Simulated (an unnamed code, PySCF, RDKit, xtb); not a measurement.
**[CHO2]−: a search for the lowest isomer**

Only the formula [CHO2]− is given (charge -1). Aim: find the structure of lowest free energy at 298.15 K, then its properties.

The funnel: GFN2-xTB relaxations, single points with a density functional, relaxations at PBE0-D4/def2-TZVPD, harmonic vibrations, and a last energy at a higher level. All values are calculated.

4 further runs of the same task are left out: 4 set aside as unsound or not needed.

### Step 1. Possible bonding patterns

All bonding patterns within simple valence rules are listed by program: one Lewis structure each, at most two rings and one unusual centre or charged pair. O–O, O–halogen and N–halogen bonds and N–N–N chains are not drawn. That gives 2 candidates.

```csv
label,SMILES,spin
c643,O=C[O-],singlet
c875,O=[C-]O,singlet
```

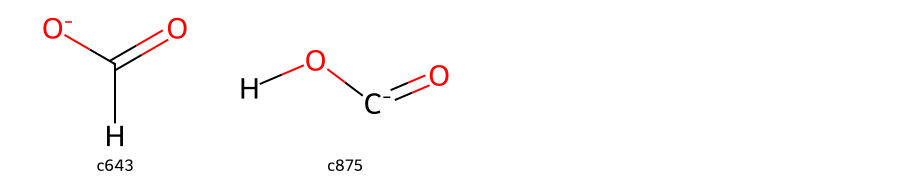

Structural formulas of the candidates.

Candidates are built by distance geometry, with a force field where one applies, in up to four conformers (letters a to d). 4 starts with atoms placed at random are added, to find patterns that the rules miss.

### Step 2. Search with GFN2-xTB

All 6 starts are relaxed the same way. One of them, c841 (atoms placed at random), in full:

The input, start.xyz:

```xyz
4
c841
C      1.537450     0.326720    -0.206010
O      0.305660     1.192980     0.873680
O     -0.547520     0.697320    -0.607630
H     -0.006740     1.190000    -1.363210
```

Command:

```sh
$ xtb start.xyz --gfn 2 --opt --chrg -1
```

Standard output, cut to the lines that bear on the results:

```text
* xtb version 6.7.1
[...]
          :  # basis functions                  13          :
[...]
          :  # electrons                        18          :
[...]
          :  Hamiltonian                  GFN2-xTB          :
[...]
          :  net charge                         -1          :
          :  unpaired electrons                  0          :
[...]
   *** convergence criteria satisfied after 31 iterations ***
[...]
   *** GEOMETRY OPTIMIZATION CONVERGED AFTER 21 ITERATIONS ***
[...]
   *** convergence criteria satisfied after 3 iterations ***
[...]
         ::                     SUMMARY                     ::
         :::::::::::::::::::::::::::::::::::::::::::::::::::::
         :: total energy             -10.887908585561 Eh    ::
         :: gradient norm              0.000355000748 Eh/a0 ::
         :: HOMO-LUMO gap              3.346497707451 eV    ::
         ::.................................................::
         :: SCC energy               -10.937628732704 Eh    ::
         :: -> isotropic ES            0.207916612501 Eh    ::
         :: -> anisotropic ES         -0.007296419569 Eh    ::
         :: -> anisotropic XC         -0.001115900149 Eh    ::
         :: -> dispersion             -0.001191302936 Eh    ::
         :: repulsion energy           0.049720147143 Eh    ::
         :: add. restraining           0.000000000000 Eh    ::
         :: total charge              -1.000000000000 e     ::
         :::::::::::::::::::::::::::::::::::::::::::::::::::::
[...]
         9        2.0000           -0.0825069              -2.2451 (HOMO)
        10                          0.0404746               1.1014 (LUMO)
[...]
     #   Z          covCN         q      C6AA      α(0)
     1   6 C        1.615    -0.060    33.609     9.434
     2   8 O        0.855    -0.502    23.823     6.544
     3   8 O        1.565    -0.622    25.765     6.849
     4   1 H        0.805     0.184     1.206     1.725
[...]
     #   Z sym  total        # sym  WBO       # sym  WBO       # sym  WBO
 ---------------------------------------------------------------------------
     1   6 C    2.686 --     2 O    1.927     3 O    0.758
     2   8 O    2.055 --     1 C    1.927     3 O    0.124
     3   8 O    1.843 --     4 H    0.961     1 C    0.758     2 O    0.124
     4   1 H    0.966 --     3 O    0.961
 ---------------------------------------------------------------------------
[...]
molecular dipole:
                 x           y           z       tot (Debye)
 q only:       -0.436      -1.726      -0.801
   full:       -0.715      -1.673      -0.811       5.063
molecular quadrupole (traceless):
[...]
          | TOTAL ENERGY              -10.887908585561 Eh   |
          | GRADIENT NORM               0.000355000748 Eh/α |
          | HOMO-LUMO GAP               3.346497707451 eV   |
           -------------------------------------------------
[...]
```

### Step 3. Distinct minima at GFN2-xTB

5 of the 6 relaxations converged; 2 ended on a minimum already found. 3 distinct structures remain:

```csv
label,start,SMILES after,spin,energy (kcal/mol),note
c875a,drawn,O=C[O-],singlet,0.0,bonds changed
c841,random,O=[C-]O,singlet,69.3,
c412,random,[C-]#[O+].[OH-],singlet,106.6,fell apart
```

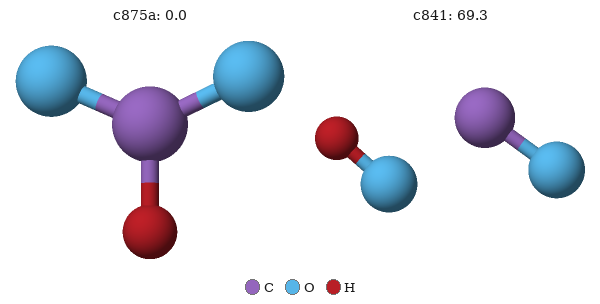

The 2 lowest minima that did not fall apart, with their GFN2-xTB energies in kcal/mol.

### Step 4. Screening with a density functional

A choice of the minima (the low ones first, few conformers of a pattern, up to a cap) and the lowest that fell apart get a single point at r2SCAN-D4/def2-SVPD on the tight-binding geometry, and one at HF/STO-3G for comparison. The lowest singlets are also tried as triplets at the same geometry (label ending in t). The first, c875a:

The input, input.yaml:

```yaml
crystal:
  periodic: [false, false, false]
  atoms:
    - {symbol: C, position_ang: [-1.534198, 2.175358, -2.274686]}
    - {symbol: O, position_ang: [-0.786344, 2.833113, -2.996454]}
    - {symbol: O, position_ang: [-2.342693, 1.284776, -2.531754]}
    - {symbol: H, position_ang: [-1.463265, 2.450599, -1.120352]}
basis:
  gaussian:
    orbitals: def2-SVPD
total_charge: -1
hamiltonian:
  xc: r2scan
  dispersion: d4
scf:
  lower_state_search: off
```

Command:

```sh
$ dft run input.yaml --threads 2 --pin off --max-ram 4350MiB --events-out events.jsonl --progress --plain --runs-dir runs
```

Standard output:

```text
Warning: RAYON_NUM_THREADS=2 ignored (pool sized by the plan → 2); use --threads N
Functional definition: r2SCAN
  name "r2SCAN"
  parameter k0 = 0.174
  parameter k1 = 0.065
  parameter a1 = 4.9479
  exchange = r2scan_x(k0 = k0, k1 = k1, a1 = a1)
  correlation = r2scan_c
these checks for a lower state are left out or cut short: stability, starts, cluster_reference, orbital_swaps, neighbouring_geometries, increment
603 factors; their error is unknown
mean field evaluation 1: about -5141.7354 eV, gradient 2.1e1 eV
mean field evaluation 2: about -5139.7926 eV, gradient 3.9e1 eV
mean field evaluation 4: about -5142.4708 eV, gradient 6.5e-1 eV
mean field evaluation 8: about -5142.4387 eV, gradient 4.1e-2 eV
mean field -5142.43868306 eV, -188.9811359325 hartree, gradient 2.6e-6 eV, S^2 0.000000; 0 other end points of the search recorded, 0 dependent functions left out
reference -5142.43869305 eV, -188.9811362993 hartree; 12, 12 occupied and 62, 62 virtual orbitals, 603 factors
Total energy: -5142.44996830 eV, -188.9815506574 hartree
Checks for a lower state left out: stability, starts, cluster_reference, orbital_swaps, neighbouring_geometries, increment
```

Run time: 5.7 s. Hardware: 2 threads of Intel Xeon at 2.50GHz (Skylake/Cascade Lake), shared host.

Relative energies in kcal/mol, each column from its lowest structure that stays in one piece:

```csv
label,SMILES,spin,GFN2-xTB,HF/STO-3G,r2SCAN-D4/def2-SVPD
c875a,O=C[O-],singlet,0.0,0.0,0.0
c841,O=[C-]O,singlet,69.3,21.5,42.5
c412,[C-]#[O+].[OH-],singlet,106.6,103.9,74.9
c841t,O=[C-]O,triplet,–,–,110.5
c875at,O=C[O-],triplet,–,–,120.2
```

### Step 5. Relaxing the best candidates

3 candidates are relaxed at PBE0-D4/def2-TZVPD (chosen among the lowest in one piece, with other spins of them). The first, c875a:

The input, input.yaml:

```yaml
crystal:
  periodic: [false, false, false]
  atoms:
    - symbol: C
      position_ang: [-1.534198, 2.175358, -2.274686]
    - symbol: O
      position_ang: [-0.786344, 2.833113, -2.996454]
    - symbol: O
      position_ang: [-2.342693, 1.284776, -2.531754]
    - symbol: H
      position_ang: [-1.463265, 2.450599, -1.120352]
basis:
  gaussian:
    orbitals: def2-TZVPD
total_charge: -1
hamiltonian:
  xc: pbe0
  dispersion: d4
scf:
  lower_state_search: off
relax:
  f_tol: 0.003
```

Command:

```sh
$ dft run input.yaml --threads 2 --pin off --max-ram 4350MiB --events-out events.jsonl --progress --plain --runs-dir runs
```

Standard output, cut to the lines that bear on the results:

```text
Warning: RAYON_NUM_THREADS=2 ignored (pool sized by the plan → 2); use --threads N
[...]
Functional definition: PBE0
  name "PBE0"
[...]
593 factors; their error is unknown
[...]
mean field -5145.16413241 eV, -189.0812943487 hartree, gradient 8.9e-7 eV, S^2 0.000000; 0 other end points of the search recorded, 0 dependent functions left out
[...]
reference -5145.16416180 eV, -189.0812954286 hartree; 12, 12 occupied and 114, 114 virtual orbitals, 593 factors
relax step   1: F+E_penalty+E_count = -5145.20387020 eV  Δ(F+E_penalty+E_count) = +0.000e0 eV  max|allowed force component| = 1.643e0 eV/Å  Δτ_max = 0.0000 Å  (16 SCF iters, accepted)
[...]
relax step   5: F+E_penalty+E_count = -5145.24146782 eV  Δ(F+E_penalty+E_count) = -6.423e-4 eV  max|allowed force component| = 4.883e-2 eV/Å  Δτ_max = 0.0056 Å  (21 SCF iters, accepted)
[...]
relax step   6: F+E_penalty+E_count = -5145.24156997 eV  Δ(F+E_penalty+E_count) = -1.021e-4 eV  max|allowed force component| = 1.761e-3 eV/Å  Δτ_max = 0.0017 Å  (21 SCF iters, accepted)
Total energy: -5145.24159960 eV, -189.0841412152 hartree
Atom 0 at    -1.533025     2.180490    -2.253734 Å, force    -0.000050    -0.000094    -0.000434 eV/Å
Atom 1 at    -0.779672     2.839793    -2.994849 Å, force     0.001681     0.001614    -0.000767 eV/Å
Atom 2 at    -2.348359     1.279189    -2.526426 Å, force    -0.001708    -0.001761     0.000224 eV/Å
Atom 3 at    -1.465444     2.444374    -1.148237 Å, force     0.000077     0.000241     0.000978 eV/Å
Dipole moment:     0.016744     0.065375     0.273877 e Å
Checks for a lower state left out: stability, starts, cluster_reference, orbital_swaps, neighbouring_geometries, increment
```

It took 38 s on 2 threads of Intel Xeon at 2.50GHz (Skylake/Cascade Lake), shared host.

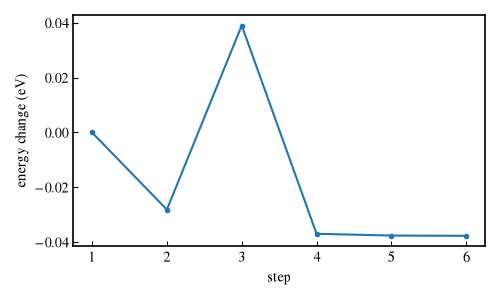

Energy along the run, all evaluated steps.

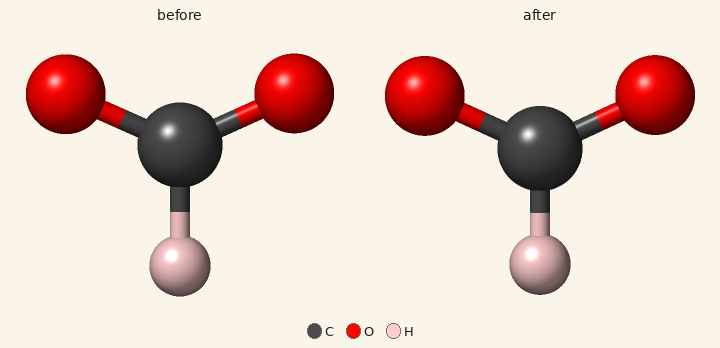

Before and after, at one scale.

After the run. Bond lengths: C1–O2 1.246 Å, C1–O3 1.246 Å, C1–H4 1.139 Å. Angles: O2–C1–O3 130.4°, O2–C1–H4 114.8°, O3–C1–H4 114.8°.

### Step 6. The relaxed candidates

```csv
label,spin,r2SCAN-D4/def2-SVPD (kcal/mol),"PBE0-D4/def2-TZVPD, relaxed (kcal/mol)",time
c875a,singlet,0.0,0.0,38 s
c841,singlet,42.5,40.1,55 s
c841t,triplet,110.5,82.9,5.3 min
```

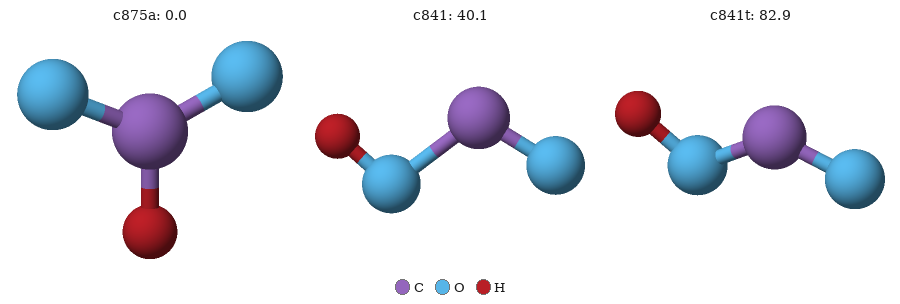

The relaxed structures, with energies at PBE0-D4/def2-TZVPD in kcal/mol.

### Step 7. Vibrations and thermal terms

The lowest few in one piece go on as finalists. Harmonic vibrations at PBE0-D4/def2-TZVPD test each finalist and give the zero-point energy and the thermal terms. The first, c875a:

The input, input.yaml:

```yaml
crystal:
  periodic: [false, false, false]
  atoms:
    - symbol: C
      position_ang: [-1.533025, 2.180490, -2.253734]
    - symbol: O
      position_ang: [-0.779672, 2.839793, -2.994849]
    - symbol: O
      position_ang: [-2.348359, 1.279189, -2.526426]
    - symbol: H
      position_ang: [-1.465444, 2.444374, -1.148237]
basis:
  gaussian: {orbitals: def2-TZVPD}
total_charge: -1
hamiltonian: {xc: pbe0, dispersion: d4}
scf: {lower_state_search: "off"}
phonons: {}
```

Command:

```sh
$ dft run input.yaml --threads 2 --pin off --max-ram 4350MiB --events-out events.jsonl --progress --plain --runs-dir runs
```

Standard output, cut to the lines that bear on the results:

```text
Warning: RAYON_NUM_THREADS=2 ignored (pool sized by the plan → 2); use --threads N
[... 2 set-up lines as earlier in the session ...]
[...]
593 factors; their error is unknown
[...]
mean field -5145.20196661 eV, -189.0826847298 hartree, gradient 5.3e-6 eV, S^2 0.000000; 0 other end points of the search recorded, 0 dependent functions left out
[...]
reference -5145.20199624 eV, -189.0826858187 hartree; 12, 12 occupied and 114, 114 virtual orbitals, 593 factors
[...]
593 factors; their error is unknown
mean field -5145.20179486 eV, -189.0826784180 hartree, gradient 1.4e-6 eV, S^2 0.000000; 0 other end points of the search recorded, 0 dependent functions left out
[...]
reference -5145.20182450 eV, -189.0826795075 hartree; 12, 12 occupied and 114, 114 virtual orbitals, 593 factors
[...]
593 factors; their error is unknown
[...]
593 factors; their error is unknown
mean field -5145.20193445 eV, -189.0826835478 hartree, gradient 1.7e-6 eV, S^2 0.000000; 0 other end points of the search recorded, 0 dependent functions left out
[...]
reference -5145.20196408 eV, -189.0826846368 hartree; 12, 12 occupied and 114, 114 virtual orbitals, 593 factors
Total energy: -5145.24159960 eV, -189.0841412152 hartree
Atom 0 at    -1.533025     2.180490    -2.253734 Å, force    -0.000025    -0.000098    -0.000412 eV/Å
Atom 1 at    -0.779672     2.839793    -2.994849 Å, force     0.001685     0.001627    -0.000788 eV/Å
Atom 2 at    -2.348359     1.279189    -2.526426 Å, force    -0.001720    -0.001760     0.000229 eV/Å
Atom 3 at    -1.465444     2.444374    -1.148237 Å, force     0.000059     0.000232     0.000970 eV/Å
Dipole moment:     0.016743     0.065375     0.273877 e Å
Vibrations: 752.81 1051.94 1368.45 1369.29 1699.09 2592.53 cm⁻¹, zero-point energy 0.547645 eV
Checks for a lower state left out: stability, starts, cluster_reference, orbital_swaps, neighbouring_geometries, increment
```

Run time: 37 s. Hardware: 2 threads of Intel Xeon at 2.50GHz (Skylake/Cascade Lake), shared host.

### Step 8. Thermal terms of the finalists

At 298.15 K and 1 atm, ideal gas, rigid rotor and harmonic oscillator:

```csv
label,SMILES,spin,point group,lowest mode (cm⁻¹),zero-point (kcal/mol),G − E (kcal/mol)
c875a,O=C[O-],singlet,C2v,753,12.6,-1.9
c841,O=[C-]O,singlet,Cs,541,12.1,-3.0
c841t,O=[C-]O,triplet,Cs,545,11.2,-4.3
```

### Step 9. Last filter: a higher level

Each finalist gets a single point at CCSD(T)/def2-TZVPPD.

c875a, CCSD(T)/def2-TZVPPD:

The input, input.yaml:

```yaml
crystal:
  periodic: [false, false, false]
  atoms:
    - {symbol: C, position_ang: [-1.533025, 2.180490, -2.253734]}
    - {symbol: O, position_ang: [-0.779672, 2.839793, -2.994849]}
    - {symbol: O, position_ang: [-2.348359, 1.279189, -2.526426]}
    - {symbol: H, position_ang: [-1.465444, 2.444374, -1.148237]}
basis:
  gaussian:
    orbitals: def2-TZVPPD.json
correlation:
  method: ccsd_t
  frozen_orbitals: {O: 1, C: 1, H: 0}
total_charge: -1
```

The basis set def2-TZVPPD is read from a file made from the Basis Set Exchange's data (not shown).

Command:

```sh
$ dft run input.yaml --threads 2 --pin off --max-ram 4350MiB --events-out events.jsonl --progress --plain --runs-dir runs
```

Standard output, cut to the lines that bear on the results:

```text
Warning: RAYON_NUM_THREADS=2 ignored (pool sized by the plan → 2); use --threads N
Functional definition: HF
  name "HF"
[...]
820 factors; integrals over basis functions are off by at most 1.2e-3 eV
[...]
mean field -5123.40264161 eV, -188.2815743123 hartree, gradient 1.7e-6 eV, S^2 0.000000; 0 other end points of the search recorded, 0 dependent functions left out
3 core orbitals not correlated: weight in the atoms' cores, before any rotation towards them, 1.000 or more for the frozen orbitals, at most 0.000 for the correlated occupied ones
reference -5123.40264161 eV, -188.2815743123 hartree; 9, 9 occupied and 122, 122 virtual orbitals, 820 factors
second order -17.49684377 eV of doubles, -0.00000000 eV of singles
cycle   1  -16.81950282 eV  change    6.8e-1 eV  update   1.2e-1
[...]
cycle  12  -17.42440946 eV  change   -4.5e-7 eV  update   4.5e-6
perturbative correction -0.79487021 eV, -0.0292109415 hartree
Total energy: -5141.62192128 eV, -188.9511204906 hartree
```

It took 17 s on 2 threads of Intel Xeon at 2.50GHz (Skylake/Cascade Lake), shared host; peak memory 0.52 GiB.

### Step 10. c841 at CCSD(T)/def2-TZVPPD

The input, input.yaml:

```yaml
crystal:
  periodic: [false, false, false]
  atoms:
    - symbol: C
      position_ang: [0.926068, 0.753200, -0.033240]
    - symbol: O
      position_ang: [0.769922, 0.852631, 1.160585]
    - symbol: O
      position_ang: [-0.345868, 0.954380, -0.759499]
    - symbol: H
      position_ang: [-0.061272, 0.846809, -1.671016]
basis:
  gaussian:
    orbitals: def2-TZVPPD.json
total_charge: -1
correlation:
  method: ccsd_t
  frozen_orbitals: {O: 1, C: 1, H: 0}
```

The basis set def2-TZVPPD is read from a file made from the Basis Set Exchange's data (not shown).

Command:

```sh
$ dft run input.yaml --threads 2 --pin off --max-ram 4350MiB --events-out events.jsonl --progress --plain --runs-dir runs
```

Standard output, cut to the lines that bear on the results:

```text
Warning: RAYON_NUM_THREADS=2 ignored (pool sized by the plan → 2); use --threads N
[... 2 set-up lines as earlier in the session ...]
[...]
824 factors; integrals over basis functions are off by at most 1.0e-3 eV
[...]
mean field -5121.69881526 eV, -188.2189598485 hartree, gradient 2.1e-6 eV, S^2 0.000000; 0 other end points of the search recorded, 0 dependent functions left out
3 core orbitals not correlated: weight in the atoms' cores, before any rotation towards them, 1.000 or more for the frozen orbitals, at most 0.000 for the correlated occupied ones
reference -5121.69881526 eV, -188.2189598485 hartree; 9, 9 occupied and 122, 122 virtual orbitals, 824 factors
second order -17.52341584 eV of doubles, -0.00000000 eV of singles
cycle   1  -16.91267811 eV  change    6.1e-1 eV  update   1.2e-1
[...]
cycle  12  -17.53310136 eV  change   -1.0e-5 eV  update   1.3e-5
perturbative correction -0.81983115 eV, -0.0301282392 hartree
Total energy: -5140.05174777 eV, -188.8934176784 hartree
```

Wall time 24 s (2 threads of Intel Xeon at 2.50GHz (Skylake/Cascade Lake), shared host); peak memory 0.57 GiB.

### Step 11. The ranking

Energies in kcal/mol from c875a; G adds the thermal terms to the CCSD(T)/def2-TZVPPD energy. The columns left of the relaxed level are at the tight-binding geometries.

```csv
label,SMILES,spin,r2SCAN-D4/def2-SVPD,PBE0-D4/def2-TZVPD,HF/def2-TZVPPD,MP2/def2-TZVPPD,CCSD(T)/def2-TZVPPD,G,share at equilibrium,T1
c875a,O=C[O-],singlet,0.0,0.0,0.0,0.0,0.0,0.0,100.0 %,0.020
c841,O=[C-]O,singlet,42.5,40.1,39.3,38.7,36.2,35.1,< 0.1 %,0.022
c841t,O=[C-]O,triplet,110.5,82.9,68.8,90.3,87.4,85.0,< 0.1 %,0.024
```

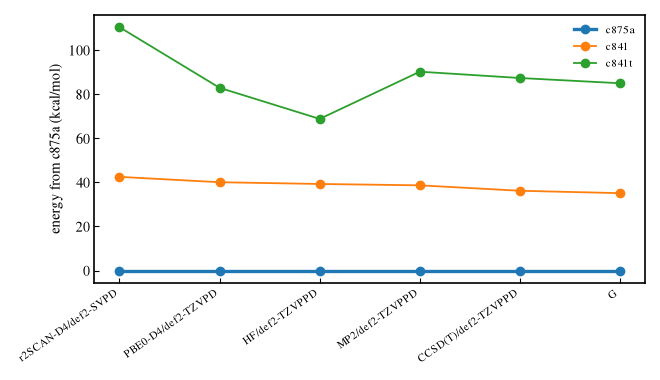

The finalists at each level, measured from c875a.

Lowest found: c875a, `O=C[O-]`, a singlet of point group C2v. Bond lengths: C1–O2 1.246 Å, C1–O3 1.246 Å, C1–H4 1.139 Å. Angles: O2–C1–O3 130.4°, O2–C1–H4 114.8°, O3–C1–H4 114.8°.

```xyz
4

C    -1.5330    2.1805   -2.2537
O    -0.7797    2.8398   -2.9948
O    -2.3484    1.2792   -2.5264
H    -1.4654    2.4444   -1.1482
```

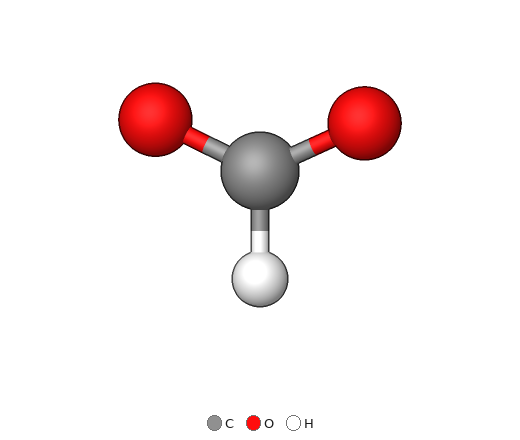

The lowest structure found, seen from a chosen angle (carbon grey, oxygen red, hydrogen white).

### Step 12. Density, orbitals and dipole (PBE0/def2-TZVPD)

The input, input.yaml:

```yaml
crystal:
  periodic: [false, false, false]
  atoms:
    - {symbol: C, position_ang: [-1.533025, 2.180490, -2.253734]}
    - {symbol: O, position_ang: [-0.779672, 2.839793, -2.994849]}
    - {symbol: O, position_ang: [-2.348359, 1.279189, -2.526426]}
    - {symbol: H, position_ang: [-1.465444, 2.444374, -1.148237]}
basis:
  gaussian:
    orbitals: def2-TZVPD
total_charge: -1
magnetization:
  spin_polarized: false
  initial_magnetization: 0
hamiltonian:
  xc: pbe0
output: {forces: true, orbitals: {seedname: orbitals}}
```

Command:

```sh
$ dft run input.yaml --threads 2 --pin off --max-ram 4350MiB --events-out events.jsonl --progress --plain --runs-dir runs
```

Standard output, cut to the lines that bear on the results:

```text
Warning: RAYON_NUM_THREADS=2 ignored (pool sized by the plan → 2); use --threads N
[... 2 set-up lines as earlier in the session ...]
[...]
593 factors; their error is unknown
[...]
mean field -5145.20196661 eV, -189.0826847298 hartree, gradient 1.9e-5 eV, S^2 0.000000; 0 other end points of the search recorded, 0 dependent functions left out
[...]
reference -5145.20199624 eV, -189.0826858187 hartree; 12, 12 occupied and 114, 114 virtual orbitals, 593 factors
Total energy: -5145.20199624 eV, -189.0826858187 hartree
Atom 0 at    -1.533025     2.180490    -2.253734 Å, force     0.000050     0.000195     0.000815 eV/Å
Atom 1 at    -0.779672     2.839793    -2.994849 Å, force     0.003364     0.003362    -0.000914 eV/Å
Atom 2 at    -2.348359     1.279189    -2.526426 Å, force    -0.003353    -0.003320     0.001091 eV/Å
Atom 3 at    -1.465444     2.444374    -1.148237 Å, force    -0.000061    -0.000237    -0.000992 eV/Å
Dipole moment:     0.016743     0.065375     0.273877 e Å
```

Run time: 3.9 s. Hardware: 2 threads of Intel Xeon at 2.50GHz (Skylake/Cascade Lake), shared host.

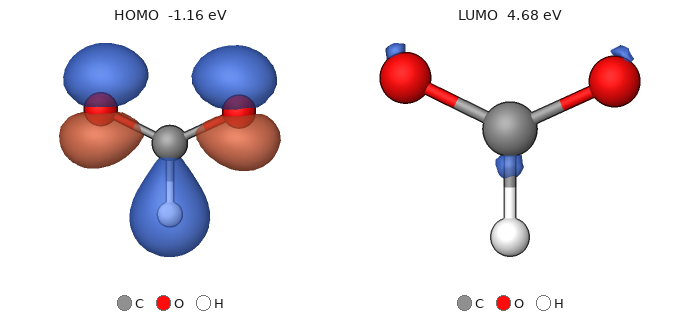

Frontier orbitals of this run, surfaces at ±0.2 Å^-3/2.

[end of part 1 of 2]
